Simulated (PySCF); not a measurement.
```yaml
atoms:
  - { symbol: C, position_ang: [2.6845, 0.0484, -0.1460] }
  - { symbol: C, position_ang: [1.5802, -0.4565, -0.2332] }
  - { symbol: Si, position_ang: [-0.0973, -1.2018, -0.3506] }
  - { symbol: O, position_ang: [-1.2412, -0.0220, -0.5672] }
  - { symbol: C, position_ang: [-1.4412, 1.0498, 0.3136] }
  - { symbol: H, position_ang: [3.6621, 0.4917, -0.0719] }
  - { symbol: H, position_ang: [-0.3414, -1.9614, 0.9124] }
  - { symbol: H, position_ang: [-0.1743, -2.0902, -1.5366] }
  - { symbol: H, position_ang: [-1.7094, 0.7062, 1.3300] }
  - { symbol: H, position_ang: [-0.5435, 1.6888, 0.3941] }
  - { symbol: H, position_ang: [-2.2695, 1.6667, -0.0657] }
```

Geometry: PBE0-D3(BJ)/def2-SVP.

Computed with PySCF, PBE0/pcSseg-1, SCF density, gas phase, non-relativistic.

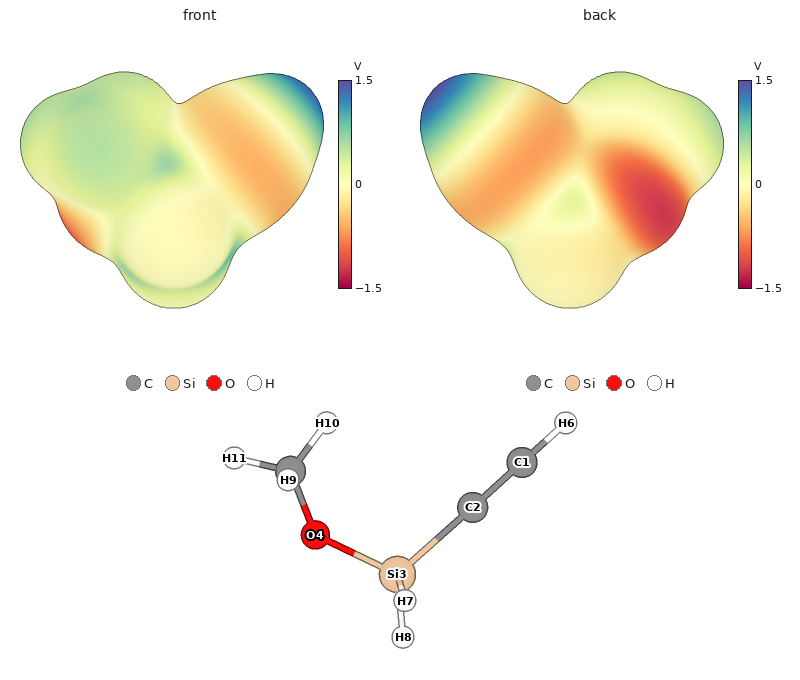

C3H6OSi. The electrostatic potential painted on the density surface at 0.001 e/bohr³, seen from the front and from behind; the colour scale runs from red (negative) to blue (positive). The bare structure is drawn below in the same view.

Which sites attract a positive test charge, and which a negative one?

A positive charge is drawn to the negative regions and a negative charge to the positive ones. The most negative region (about −1.2 V, or −28 kcal/mol for a unit charge) lies over O4, the most positive (about +1.4 V, or +32 kcal/mol for a unit charge) over H6. O4 is a likely acceptor of a hydrogen bond.

How polar is the molecule by this calculation?

Its dipole moment is 1.52 D.

Cost: the PBE0/pcSseg-1 NMR shielding run behind this (11 atoms in its input) took 9.8 s on one thread of Arm Neoverse V2, with a peak memory of 0.59 GiB. The host was shared with other jobs.
